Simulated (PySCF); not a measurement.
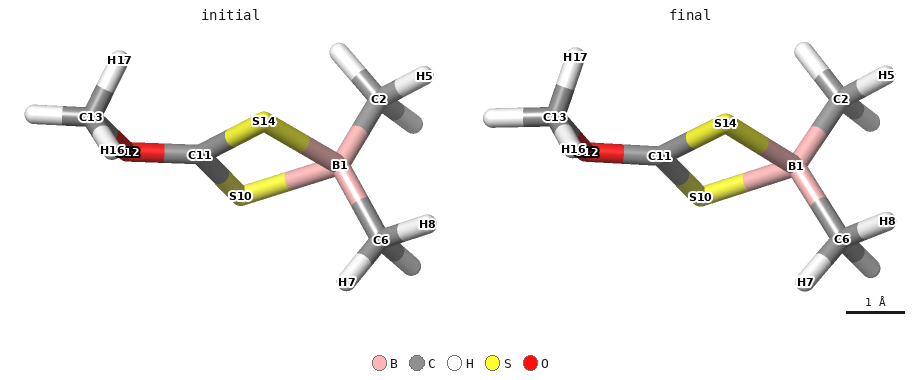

The structure of C4H9BOS2 before (left) and after (right) a relaxation, at one scale.

The picture is a stick view, seen from a free direction.

The start comes from GFN2-xTB. Its atoms were then displaced at random by about 0.03 Å.

All numbers below come from PySCF, PBE0-D3(BJ)/def2-SVP geometry optimisation, gas phase. 

### What changed between the two?

The B atom moves most after the best rigid fit: 0.095 Å. By element the largest moves are B 0.095 Å, H 0.087 Å, C 0.070 Å, S 0.053 Å, O 0.026 Å. Near-neighbour distances that change, for instance: C–H 0.998 → 1.095 Å, B–S 2.106 → 2.019 Å, C–H 1.171 → 1.104 Å, B–C 1.551 → 1.591 Å. Among the angles between lasting bonds that change: O–C–H 112.8° → 106.2°, O–C–H 104.4° → 110.4°, C–B–S 106.5° → 111.5°. The energy falls by 0.586 eV in 6 geometry steps. The run took 4.4 min on 1 thread of Intel(R) Xeon(R) Processor @ 2.50GHz, with other jobs on the host.
